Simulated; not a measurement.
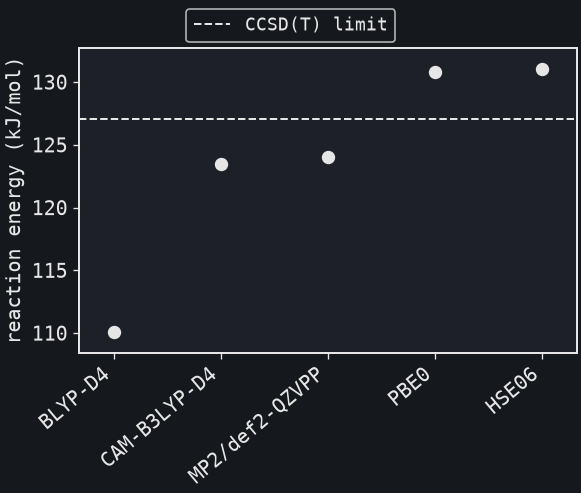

Electronic reaction energy of CdNH₂Cl ([NH2][Cd][Cl]) + CH₄O (CO) → CH₅CdNO (C[O][Cd][NH2]) + HCl (Cl) (SMILES in brackets) at several levels (functionals in def2-TZVPP unless a basis is named), isolated molecules at PBE0-D4 triple-zeta geometries, minima by their frequencies, no zero-point or thermal terms. The line is frozen-core CCSD(T) at the basis limit (MP2 extrapolated from triple and quadruple zeta, plus CCSD(T) less MP2 in a smaller set). No dispersion term is added to PBE0 and HSE06. The distance of MP2/def2-QZVPP to the limit includes basis error. Core potentials past Kr. The limit lies 7.7 kJ/mol from CCSD(T)/def2-TZVPP, so the line itself is uncertain by a part of that.

### What range do the values span, the line included?

From 110.1 kJ/mol (BLYP-D4) to 131.0 kJ/mol (HSE06).

### What do zero-point energy and temperature add?

Zero-point change −12.2 kJ/mol; at 298.15 K and 1 bar the CCSD(T) limit plus thermal terms gives an enthalpy of reaction of 117.3 and a free energy of 119.2 kJ/mol (harmonic PBE0-D4 modes, ideal gas).

Known limits of this run: outer-core shells are correlated without core-valence functions, which makes the correlated values less sure; one conformer of each flexible molecule.
